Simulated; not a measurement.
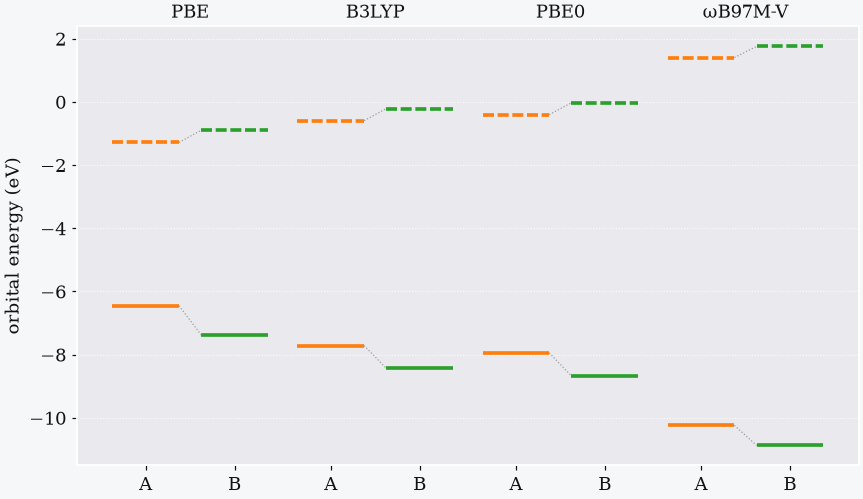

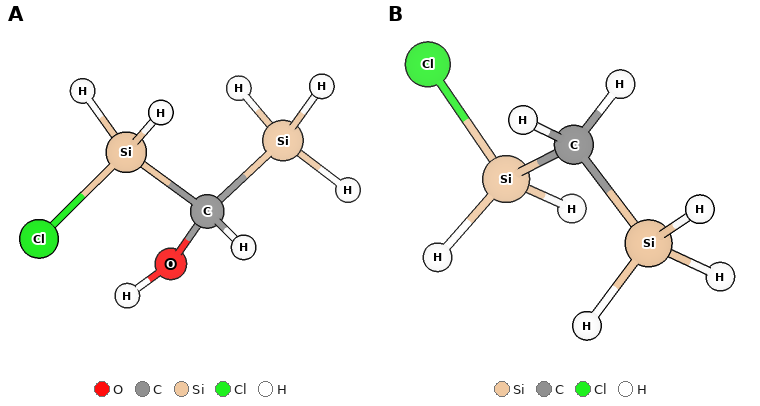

One change: A, CH₇ClOSi₂ (SMILES O[C@@H]([SiH3])[SiH2]Cl), becomes B, CH₇ClSi₂ (SMILES [SiH3]C[SiH2]Cl). OH on C is replaced by H. HOMO (solid) and LUMO (dashed) computed in def2-TZVPP at PBE0-D4/def2-TZVP geometries, both minima by their frequencies, gas phase. Empty levels above zero depend strongly on the basis.

### What does the change do to HOMO and LUMO?

PBE: the HOMO falls by 0.92 eV, the LUMO rises by 0.39 eV, and the separation goes from 5.17 to 6.48 eV. B3LYP: the HOMO falls by 0.72 eV, the LUMO rises by 0.38 eV, and the separation goes from 7.12 to 8.22 eV. PBE0: the HOMO falls by 0.74 eV, the LUMO rises by 0.38 eV, and the separation goes from 7.54 to 8.65 eV. ωB97M-V: the HOMO falls by 0.64 eV, the LUMO rises by 0.35 eV, and the separation goes from 11.64 to 12.63 eV.

### Do the functionals agree on the effect?

They agree on the direction for both levels; the HOMO shift lies between −0.92 and −0.64 eV and the LUMO shift between 0.35 and 0.39 eV, while the separations themselves differ by up to 6.5 eV between functionals.

Known limits of this run: one conformer of each flexible molecule.
